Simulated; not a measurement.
# Hybrid functionals on random alloy of the polar orthorhombic (Pca2_1) HfO2-TiO2 line, x = 0.0625 (96 atoms), part 3 of 3

What does exact exchange change in random alloy of the polar orthorhombic (Pca2_1) HfO2-TiO2 line, x = 0.0625 (96 atoms)?

Kohn-Sham DFT, PBE, PAW (set soft_2), plane waves.

The cell: 30 Hf, 64 O and 2 Ti. The host structure and its lattice constant were typed by rule, without a check against the phase diagram. The Brillouin zone is sampled at Γ only, in a cell whose shortest periodic width is 10 Å. The levels lack spin–orbit coupling.

So far. Step 5 (Functional LDA): Forces differ from the reference by 61 meV/Å r.m.s., 12 % of their size; the pressure by -14 GPa and the gap by -0.061 eV. Step 6 (Functional PBEsol): Forces differ from the reference by 33 meV/Å r.m.s., 6.4 % of their size; the pressure by -7.7 GPa and the gap by -0.013 eV.

**8. What the reference run shows**

With the settings judged, the reference run is read for its physics.

Neighbours are counted within 2.82 Å (O-Hf), 2.68 Å (O-Ti).

Length of the force by element and coordination:

```
element  coordination  atoms  mean length of the force (eV/Å)  spread  least  most
     Hf           all     30                            0.997   0.439  0.247  1.75
      O           all     64                            0.682   0.382  0.154  2.01
      O             3     32                            0.671   0.376  0.154  1.66
      O             4     32                            0.692   0.387  0.235  2.01
     Ti           all      2                            0.895   0.118  0.776  1.01
```

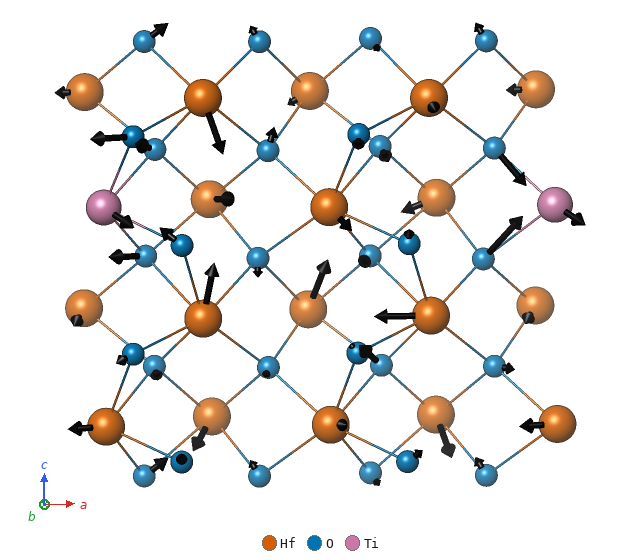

Forces as arrows; the longest in the cell is 2.01 eV/Å. Drawn is a slice 4 Å thick, seen along the normal of the ac plane.

Löwdin charges by element and coordination (they lack the spilled electrons, 0.031 e an atom on average):

```
element  coordination  atoms  mean charge (e)  spread   least    most
     Hf           all     30             1.43   0.007    1.42    1.45
      O           all     64           -0.670  0.0084  -0.686  -0.651
      O             3     32           -0.668  0.0093  -0.686  -0.651
      O             4     32           -0.672  0.0066  -0.684  -0.659
     Ti           all      2             1.44  0.0019    1.44    1.45
```

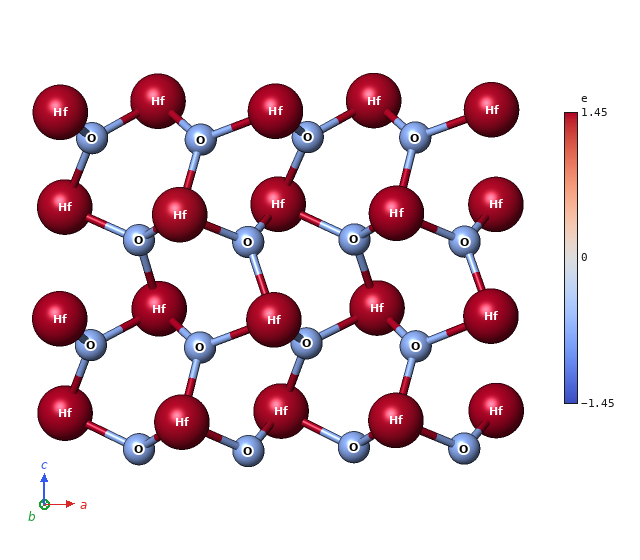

Atoms coloured by Löwdin charge. Drawn is a slice 4 Å thick, seen along the normal of the ac plane.

Density of states as counts of states in windows of 1 eV (from the Fermi level), total and the larger projections:

```
from (eV)  to (eV)  total   O p  Hf d   O s   Hf f
      -18      -17   33.0   0.2   3.2  24.5    0.1
      -17      -16   82.3   0.2   9.4  67.6    0.5
      -16      -15   10.7   0.0   0.9   9.1    0.1
      -15      -11    0.0   0.0   0.0   0.0    0.0
      -11      -10  417.8   1.5   0.2   0.5  415.5
      -10       -9    2.2   0.0   0.0   0.0    2.2
       -9       -6    0.0   0.0   0.0   0.0    0.0
       -6       -5   17.4  12.1   3.6   0.1    0.1
       -5       -4   77.7  54.9  18.3   0.5    0.2
       -4       -3   66.9  50.4  11.1   1.0    0.3
       -3       -2   75.6  63.3   7.8   0.8    0.4
       -2       -1   80.1  69.7   6.9   0.5    0.4
       -1        0   65.6  60.9   2.8   0.3    0.2
        0        1    0.7   0.7   0.0   0.0    0.0
        1        2    0.0   0.0   0.0   0.0    0.0
        2        3   11.7   1.5   0.5   0.1    0.0
        3        4    7.4   1.2   1.2   0.3    0.0
        4        5   34.3   3.6  28.2   0.4    0.0
```

The curve was stored every 0.10 eV, coarse against its broadening of 0.08 eV, so these counts are rough.

With fixed occupations the program's Fermi level is the highest filled level; weight inside the gap is the broadening of levels at its edges.

Between -26 and -18 eV lie 2 more states.

The stored curve holds about 932 of the 1188 electrons; the rest, give or take the few that broadening carries across the Fermi level, lie in deeper levels below its range.

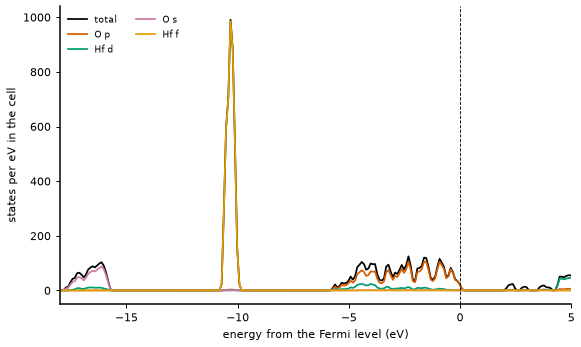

Total and projected density of states, with the broadening of the input.

The levels nearest the highest filled one (over half full), pooled over k-points and spins:

```
level less the highest filled one (eV)  occupation
                                -0.304           2
                                -0.213           2
                                -0.211           2
                                -0.114           2
                               -0.0901           2
                                     0           2
                                  2.14           0
                                  2.24           0
                                  2.34           0
                                  2.40           0
                                  2.82           0
                                  2.97           0
```

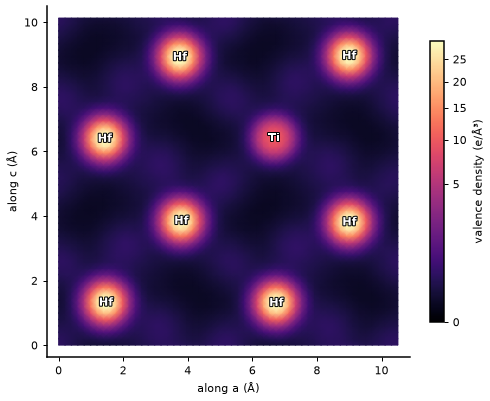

Valence density in the ac plane at fractional y = 0.131, with atoms of Hf and Ti within 0.2 Å of it. It is the smooth field of the valence electrons, not physical close to the nuclei. The map starts off the cell's origin, so that atoms lie inside it. The colour scale is stretched toward low values.

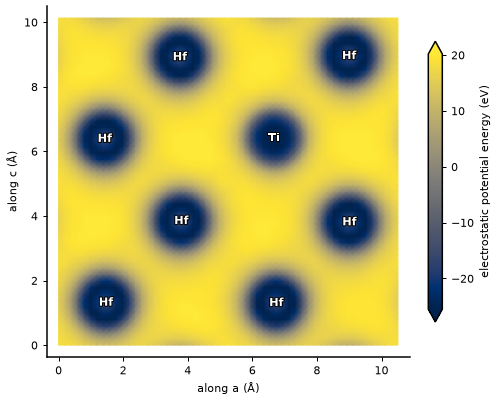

Electrostatic potential energy in the ac plane at fractional y = 0.131, with atoms of Hf and Ti within 0.2 Å of it. With pseudopotentials it is smooth inside the atoms' cores, unlike the true potential. The map starts off the cell's origin, so that atoms lie inside it.

Mean Löwdin charges: Hf +1.43, O -0.67, Ti +1.44 e.

**9. Local order**

These statistics describe the geometry on which the runs were made.

Density 10.0 g/cm³, 11.16 Å³ an atom.

g(r), total and by pair (bins of 0.2 Å):

```
r (Å)  total   O-O  O-Hf  O-Ti  Hf-Hf  Hf-Ti  Ti-Ti
 1.90   0.14  0.00  0.28  0.85   0.00   0.00   0.00
 2.10   3.17  0.00  7.14  6.76   0.00   0.00   0.00
 2.30   1.20  0.00  2.71  2.58   0.00   0.00   0.00
 2.50   0.92  2.07  0.00  0.00   0.00   0.00   0.00
 2.70   1.42  3.19  0.00  0.00   0.00   0.00   0.00
 2.90   0.77  1.74  0.00  0.00   0.00   0.00   0.00
 3.10   0.57  0.75  0.54  0.67   0.00   0.00   0.00
 3.30   0.40  0.66  0.13  0.00   0.50   0.62   0.00
 3.50   1.55  1.10  0.91  0.54   6.01   6.41   0.00
 3.70   0.96  0.58  0.59  0.99   3.84   3.10  15.80
 3.90   1.04  1.30  0.57  0.84   1.88   1.88   0.00
 4.10   1.17  0.55  2.09  1.96   0.00   0.00   0.00
 4.30   1.31  0.96  1.98  1.98   0.00   0.00   0.00
 4.50   0.85  0.48  1.44  1.33   0.00   0.00   0.00
 4.70   0.91  0.95  1.10  1.06   0.00   0.00   0.00
 4.90   0.42  0.43  0.50  0.42   0.12   0.29   0.00
 5.10   1.17  1.58  0.58  0.51   1.97   1.94   0.00
 5.30   1.36  2.03  0.77  0.94   0.96   1.02   0.00
 5.50   0.64  0.12  1.30  1.42   0.00   0.00   0.00
 5.70   1.65  2.09  1.62  1.44   0.00   0.00   0.00
 5.90   0.48  0.66  0.35  0.39   0.27   0.00   0.00
 6.10   1.17  1.05  0.65  0.62   3.75   4.19   0.00
 6.30   1.16  0.95  0.95  1.00   2.77   3.04   0.00
 6.50   0.88  0.84  0.99  0.79   0.62   0.51   0.00
 6.70   0.86  0.43  1.32  1.49   0.70   0.96   0.00
 6.90   0.88  0.91  1.08  1.05   0.00   0.00   0.00
 7.10   0.87  0.91  0.79  0.86   1.04   1.11   0.00
 7.30   1.48  1.69  1.14  1.06   2.00   2.14   0.00
```

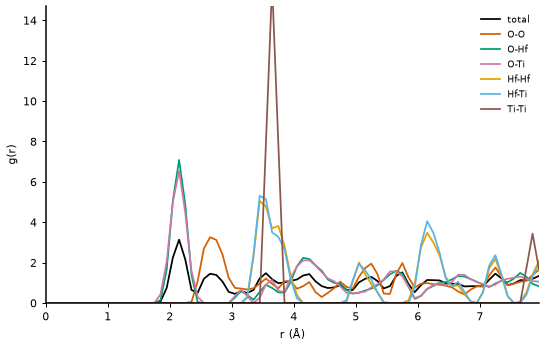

Pair distribution functions, lightly smoothed, with peaks cut at 14.

Bonds by pair of elements; cutoffs follow the first minimum of g(r), held within bounds set by covalent radii, and pairs that aren't listed don't count as bonded:

```
pair A-B  cutoff (Å)  bonds  mean length (Å)  spread (Å)  shortest (Å)  B about A  A about B
    O-Hf        2.82    210             2.15       0.082          1.97       3.28          7
    O-Ti        2.68     14             2.15       0.097             2      0.219          7
```

How many atoms have how many bonded neighbours:

```
element  mean   3   4   7
     Hf     7   0   0  30
      O   3.5  32  32   0
     Ti     7   0   0   2
```

For some of the pairs, g(r) has its first main peak near 2.75 Å (O-O), 2.14 Å (O-Hf), 2.13 Å (O-Ti), 3.48 Å (Hf-Hf) and 3.49 Å (Hf-Ti). By these cutoffs all Hf atoms have 7, 50 % of O atoms have 3 and as many 4 and all Ti atoms have 7 bonded neighbours.

A closer look about O69, which bears the longest force: 12 atoms, nearest first, numbered in the order of the input, with positions taken from that point.

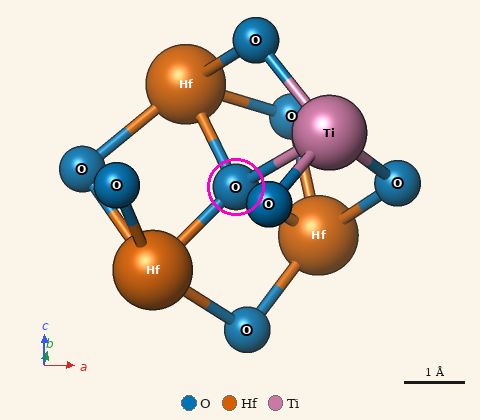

The atoms of the table, within 2.8 Å (arrows a, b, c point along x, y, z); some may hide others; the central atom is ringed.

```
atom      x      y      z  distance (Å)  bonds  Löwdin charge (e)     Fx     Fy  Fz (eV/Å)
 O69   0.00   0.00   0.00          0.00      4              -0.67   1.29   0.91       1.25
Hf52  -1.28  -0.96  -1.23          2.02      7               1.42  -1.50  -0.01      -0.01
Hf63  -0.99   1.40   1.31          2.16      7               1.45  -0.78  -0.01      -0.31
Hf50   1.31   1.40  -1.21          2.27      7               1.44  -0.23  -0.49      -0.30
Ti13   1.60  -0.96   1.34          2.30      7               1.45   0.68  -0.60      -0.44
 O60   0.26   0.05  -2.51          2.52      4              -0.67   0.42  -0.23      -0.05
 O72   0.26   0.01   2.58          2.60      4              -0.67   0.93  -0.19      -1.11
 O67   0.74   2.44   0.52          2.60      3              -0.66  -0.47  -0.62      -0.07
 O71  -2.61   0.37   0.06          2.63      4              -0.68  -0.18   0.56      -0.26
 O23   2.68   0.43   0.08          2.71      4              -0.67  -1.13  -0.77       0.05
 O91   0.74  -2.58   0.54          2.74      3              -0.65   0.95   1.17       0.70
 O65  -1.86  -1.97   0.54          2.76      3              -0.68  -0.02  -0.25       0.31
```

The column of bonds counts only the pairs O-Hf within 2.82 Å, O-Ti within 2.68 Å; other neighbours, such as metal atoms beside each other in a compound, aren't counted, and periodic images can show an atom twice.

**10. Summary of results**

| Quantity | Value |
| --- | --- |
| free energy per atom | -5345.0201 eV/atom |
| density | 10.03 g/cm³ |
| pressure | 4.294 GPa |
| r.m.s. force component | 0.5148 eV/Å |
| gap (highest filled to lowest empty level) | 2.14 eV |
| wall time of the 5 DFT runs | 6.6 min |

What this shows: In order of size, the gap is 2.08 eV (LDA), 2.13 eV (PBEsol), 2.14 eV (PBE), 2.45 eV (r2SCAN) and 3.66 eV (HSE06). Among the changes of functional, dispersion, potentials or spin set against this reference, functional HSE06 moves the forces most, by 68 meV/Å r.m.s. (13 %). The gap changes by +1.52 eV with HSE06.

Between filled and empty levels lie 2.14 eV at Γ alone; the mesh holds the band edges only if they fold onto it, so the gap at this level can be narrower or closed. Counting bonds as in the table, all Hf atoms have 7, 50 % of O atoms have 3 and as many 4 and all Ti atoms have 7 bonded neighbours.

**Limits.** The geometry was built by rule, was displaced at random and isn't relaxed at this level: its force components are 0.51 eV/Å r.m.s. The pressure of 4.3 GPa belongs to a cell and atoms that aren't relaxed at this level.

Wall times in the study that this comes from, which may hold more runs than are used here (SCF and DOS, Hf15TiO32, 96 atoms, k-mesh 1×1×1), all on 4 threads of AMD EPYC 9B45 (Zen 5), shared host:

| level | cutoff | wall time |
| --- | --- | --- |
| PBE | 420 eV | 30 s |
| HSE06 | 420 eV | 5.1 min |
| r2SCAN | 500 eV | 28 s |
| LDA | 420 eV | 14 s |
| PBEsol | 420 eV | 13 s |

[Logs are printed without paths, hosts, clocks, repeated set-up lines and the standing remarks that a program may print on its own settings, such as how far it seeks lower states.]

[Hosts, paths, dates, database ids (printed as entryN), source tags and the programs' standing remarks are cut or masked in the printed files.]
